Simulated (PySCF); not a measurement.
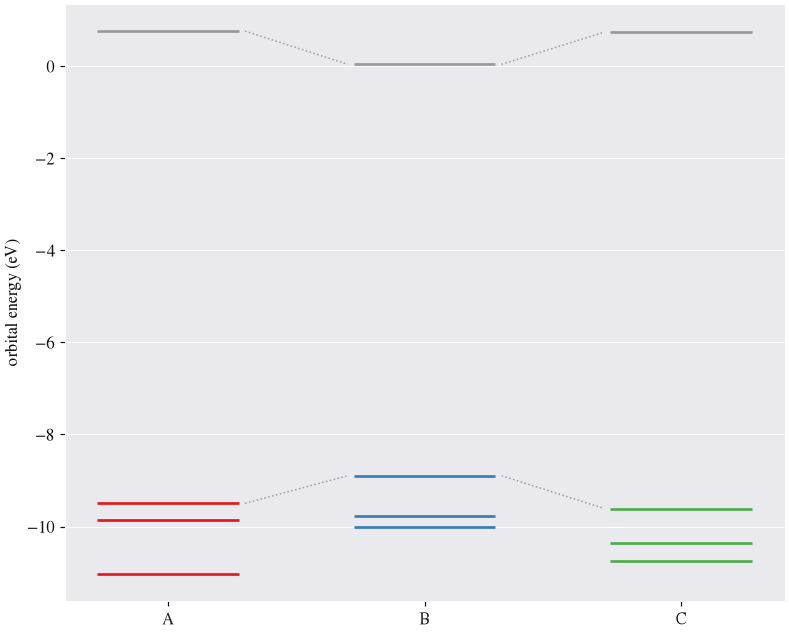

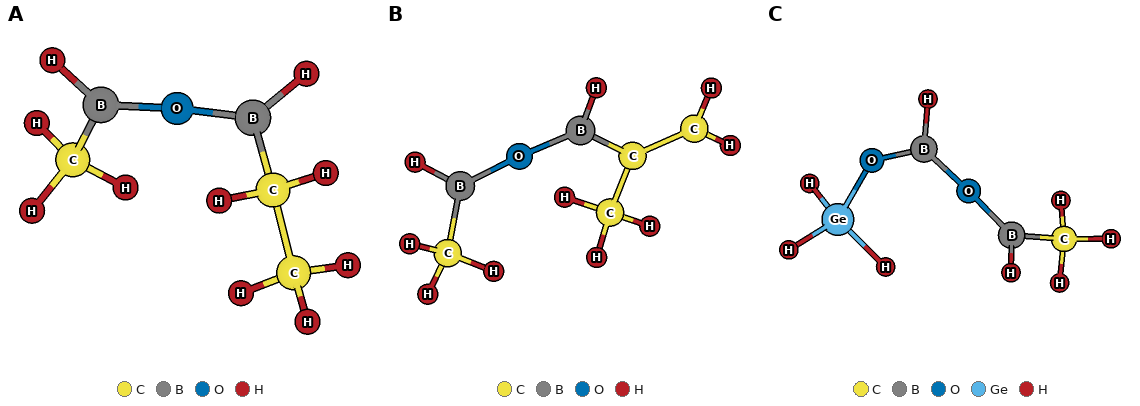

Related molecules: A is C₃H₁₀B₂O, SMILES CBOBCC; B is C₄H₁₀B₂O, SMILES C=C(C)BOBC; C is CH₈B₂GeO₂, SMILES CBOB[O][GeH3], singlet. Frontier orbital energies, CAM-B3LYP/def2-SVPD in PySCF, at a GFN2-xTB geometry (no frequency check); drawn are at most three filled levels and, in grey, the LUMO with any level within 0.03 eV of it; dotted lines join the HOMOs and the LUMOs.

### What does the change do to the frontier levels?

From A to B the HOMO rises by 0.60 eV and the LUMO falls by 0.72 eV, so the separation goes from 10.26 to 8.94 eV. From A to C the HOMO falls by 0.11 eV and the LUMO hardly moves, so the separation goes from 10.26 to 10.35 eV.

Limits of at least one run: empty levels above zero depend strongly on the basis; one conformer of a flexible molecule; the tight-binding geometry is rougher than a DFT one and adds to the error.

Timing: 3 timed runs behind this (TDDFT CAM-B3LYP/def2-SVPD; inputs of 14 to 17 atoms) took 66 to 86 s of wall time each, on one thread of Arm Neoverse N1. The hosts were shared with other jobs.
